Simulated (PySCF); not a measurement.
```xyz
13

C     3.0032    0.8542    0.7217
C     1.8847    0.4332    0.7090
C     0.5236   -0.0769    0.7417
C     0.1352   -1.0528   -0.3881
C    -1.1540   -0.2487   -0.5956
Cl   -1.5769    0.1535   -2.2671
C    -0.5790    0.9010    0.2607
F    -0.1020    1.9386   -0.4776
H     0.3047   -0.4643    1.7386
H     0.8057   -0.9727   -1.2410
H     0.0170   -2.0968   -0.1100
H    -2.0325   -0.6994   -0.1343
H    -1.2341    1.3316    1.0242
```

Geometry: GFN2-xTB.

These are results of PySCF 2.14.0, density-fitted response routines, UKS B3LYP, pcH-1 on C Cl F H, non-relativistic, mean-field spin-orbit, GIAO, not measurements.

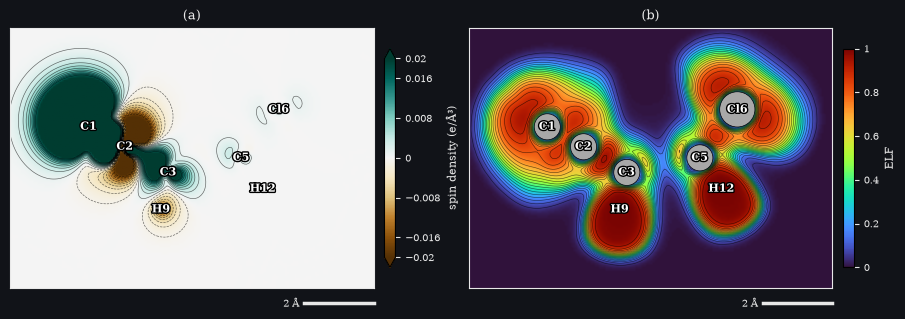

C6H5ClF (doublet). (a) spin density; (b) ELF on the plane of atoms C2, C3 and H9. Grey discs cover the atomic cores in the ELF map.

What do the fields say about this system?

- The plane passes through C, Cl and H nuclei.
- C–C (1.20 Å): the ELF peaks at about 0.85 between the atoms (a short, multiple covalent bond).
- C–Cl (1.77 Å): the ELF peaks at about 0.90 between the atoms (a covalent bond).
- C–H (1.09 Å): the ELF climbs to about 1 towards the hydrogen, as it does in any bond to H: an ordinary covalent bond to hydrogen.
- The ELF also peaks beside Cl6 and C1, away from the bonds: non-bonding electrons, paired or unpaired.
- The unpaired spin (1 electron) lies mostly on C1 (about 1.0), in electrons by Hirshfeld's partition.

Run time: the PySCF run behind this (13 atoms in its input) needed 75 s on one thread of Arm Neoverse V2, with a peak memory of 0.97 GiB. The host was shared, so the time is rough.
